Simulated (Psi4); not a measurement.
**BH3S2 (charge −1): energy and gradient calculation**

- system: BH3S2, charge −1, multiplicity 2
- method: M06-L/aug-cc-pVDZ, UKS (Psi4 1.11)

The run did not end well. The geometry is that of the parent species in another charge or spin state. The geometry comes from this level: PBE0-D4/def2-TZVP.

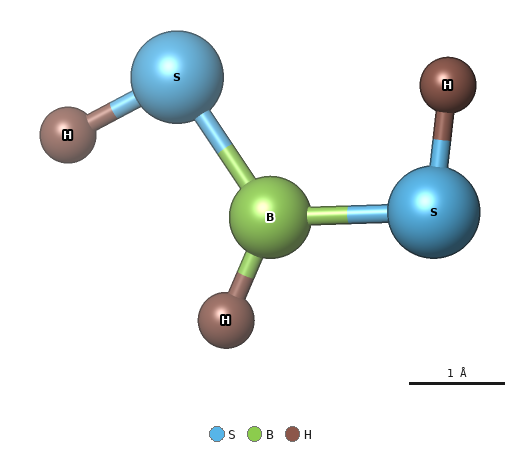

The structure (ball-and-stick view, seen at an oblique angle). Bond lengths as drawn: B–H 1.19 Å, B–S 1.78 to 1.79 Å and H–S 1.34 to 1.35 Å.

Input file (job.dat):
```
memory 1600 MB

molecule {
  -1 2
  S
  B 1 R2
  S 2 R3 1 A3
  H 1 R4 2 A4 3 D4
  H 2 R5 1 A5 4 D5
  H 3 R6 2 A6 5 D6

  R2 = 1.783338
  R3 = 1.786666
  A3 = 122.46316
  R4 = 1.34552
  A4 = 98.92875
  D4 = 0.00031
  R5 = 1.189849
  A5 = 116.17792
  D5 = 179.99663
  R6 = 1.342489
  A6 = 97.25842
  D6 = -0.01636
  symmetry c1
}

set basis aug-cc-pVDZ
set reference uks
set puream true
set e_convergence 1e-09
set d_convergence 1e-06
set scf_type pk
set dft_radial_points 99
set dft_spherical_points 590
set maxiter 150
set level_shift 0.3
set level_shift_cutoff 1e-09

e, wfn = gradient("m06-l", return_wfn=True)
oeprop(wfn, "MAYER_INDICES", "MULLIKEN_CHARGES", "WIBERG_LOWDIN_INDICES")
print_variables()
```

Machine: 1 thread of AMD EPYC (Zen 5), 64 GiB of memory available, shared host.

Run as:
```bash
psi4 job.dat job.out -n 1
```

What the program printed:
```
Psi4 1.11 release

gradient() will perform analytic gradient computation.

   => Loading Basis Set <=

    Name: AUG-CC-PVDZ
    Role: ORBITAL
    Keyword: BASIS

         ---------------------------------------------------------
                                   SCF
                              UKS Reference
                        1 Threads,   1525 MiB Core
         ---------------------------------------------------------

  ==> Geometry <==

    Molecular point group: c1
    Full point group: C1

    Geometry (in Angstrom), charge = -1, multiplicity = 2:

       Center              X                  Y                   Z               Mass
    ------------   -----------------  -----------------  -----------------  -----------------
         S           -0.000006869978     0.633567860671    -1.454475879988    31.972071174400
         B           -0.000006869978     0.633567860671     0.328862120012    11.009305360000
         S           -0.000006869978    -0.873907892740     1.287867984663    31.972071174400
         H           -0.000014061724    -0.695647276608    -1.663308801667     1.007825032230
         H            0.000061713083     1.701372197014     0.853775958069     1.007825032230
         H            0.000463279160    -0.302203431764     2.502540987319     1.007825032230

  Running in c1 symmetry.

  Rotational constants: A =      1.25676  B =      0.10314  C =      0.09532 [cm^-1]
  Rotational constants: A =  37676.83794  B =   3092.03638  C =   2857.52687 [MHz]
  Nuclear repulsion =  119.768714019494794

  Charge       = -1
  Multiplicity = 2
  Electrons    = 41
  Nalpha       = 21
  Nbeta        = 20

  ==> Algorithm <==

  SCF Algorithm Type is PK.
  DIIS enabled.
  MOM disabled.
  Fractional occupation disabled.
  Guess Type is SAD.
  Energy threshold   = 1.00e-09
  Density threshold  = 1.00e-06
  Integral threshold = 1.00e-12

  ==> Primary Basis <==

  Basis Set: AUG-CC-PVDZ
    Blend: AUG-CC-PVDZ
    Number of shells: 46
    Number of basis functions: 104
    Number of Cartesian functions: 110
    Spherical Harmonics?: true
    Max angular momentum: 2

  ==> DFT Potential <==

   => LibXC <=

    Version 7.1.2

   => Composite Functional: M06-L <=

    M06-L Meta-GGA XC Functional

    Deriv               =              1
    GGA                 =           TRUE
    Meta                =           TRUE

    Exchange Hybrid     =          FALSE
    MP2 Hybrid          =          FALSE

   => Exchange Functionals <=

    1.0000   XC_MGGA_X_M06_L

   => Correlation Functionals <=

    1.0000   XC_MGGA_C_M06_L

   => LibXC Density Thresholds  <==

    XC_MGGA_C_M06_L:  1.00E-12
    XC_MGGA_X_M06_L:  1.00E-15

   => Molecular Quadrature <=

    Radial Scheme          =       TREUTLER
    Pruning Scheme         =           NONE
    Nuclear Scheme         =       TREUTLER

    Blocking Scheme        =         OCTREE
    BS radius alpha        =              1
    Pruning alpha          =              1
    Radial Points          =             99
    Spherical Points       =            590
    Total Points           =         338871
    Total Blocks           =           2544
    Max Points             =            256
    Max Functions          =            104
    Weights Tolerance      =       1.00E-15

  ==> Integral Setup <==

  Using in-core PK algorithm.
   Calculation information:
      Number of atoms:                   6
      Number of AO shells:              46
      Number of primitives:            152
      Number of atomic orbitals:       110
      Number of basis functions:       104

      Integral cutoff                 1.00e-12
      Number of threads:                 1

  Performing in-core PK
  Using 29817060 doubles for integral storage.
  We computed 583567 shell quartets total.
  Whereas there are 584821 unique shell quartets.

  ==> DiskJK: Disk-Based J/K Matrices <==

    J tasked:                  Yes
    K tasked:                   No
    wK tasked:                  No
    Memory [MiB]:              892
    Schwarz Cutoff:          1E-12

  Cached 10.0% of DFT collocation blocks in 0.235 [GiB].

  Minimum eigenvalue in the overlap matrix is 1.8862650776E-04.
  Reciprocal condition number of the overlap matrix is 2.2767108026E-05.
    Using symmetric orthogonalization.

  ==> Pre-Iterations <==

  SCF Guess: Superposition of Atomic Densities via on-the-fly atomic UHF (no occupation information).

   -------------------------
    Irrep   Nso     Nmo
   -------------------------
     A        104     104
   -------------------------
    Total     104     104
   -------------------------

  ==> Iterations <==

                        Total Energy        Delta E     RMS |[F,P]|

   @UKS iter SAD:  -822.78739089337478   -8.22787e+02   0.00000e+00
   @UKS iter   1:  -822.64632908357510    1.41062e-01   7.23408e-03 DIIS/ADIIS/SHIFT
   @UKS iter   2:  -822.90797928252437   -2.61650e-01   4.75069e-03 DIIS/ADIIS/SHIFT
   @UKS iter   3:  -823.04395716817430   -1.35978e-01   1.59225e-03 DIIS/ADIIS/SHIFT
   @UKS iter   4:  -823.06052233735647   -1.65652e-02   5.59039e-04 DIIS/ADIIS/SHIFT
   @UKS iter   5:  -823.06305479257162   -2.53246e-03   1.72906e-04 DIIS/ADIIS/SHIFT
   @UKS iter   6:  -823.06347826823560   -4.23476e-04   7.89136e-05 DIIS/SHIFT
   @UKS iter   7:  -823.06368761965382   -2.09351e-04   5.91953e-05 DIIS/SHIFT
   @UKS iter   8:  -823.06386638615800   -1.78767e-04   5.29048e-05 DIIS/SHIFT
   @UKS iter   9:  -823.06403689836338   -1.70512e-04   4.93668e-05 DIIS/SHIFT
[... 75 lines of further cycles ...]
   @UKS iter  85:  -823.06559512526201   -8.75627e-09   7.55907e-07 DIIS/SHIFT
   @UKS iter  86:  -823.06559513375419   -8.49218e-09   8.20483e-07 DIIS/SHIFT
   @UKS iter  87:  -823.06559514260255   -8.84836e-09   8.78832e-07 DIIS/SHIFT
   @UKS iter  88:  -823.06559515188917   -9.28662e-09   9.02524e-07 DIIS/SHIFT
   @UKS iter  89:  -823.06559516036145   -8.47228e-09   9.56885e-07 DIIS/SHIFT
   @UKS iter  90:  -823.06559516822892   -7.86747e-09   1.01134e-06 DIIS/SHIFT
   @UKS iter  91:  -823.06559517463256   -6.40364e-09   1.08581e-06 DIIS/SHIFT
   @UKS iter  92:  -823.06559518091535   -6.28279e-09   1.14177e-06 DIIS/SHIFT
   @UKS iter  93:  -823.06559518722429   -6.30894e-09   1.19143e-06 DIIS/SHIFT
   @UKS iter  94:  -823.06559519452753   -7.30324e-09   1.20625e-06 DIIS/SHIFT
```

Outcome:

```csv
quantity,value
outcome,stopped at the time limit
wall time,6.2 min
peak memory,0.78 GiB
```

Diagnosis:

The run was cut off by its time limit, so the output is incomplete. The record of the run, not the program, notes: occupations held by overlap or a lasting level shift; may not be the lowest state.
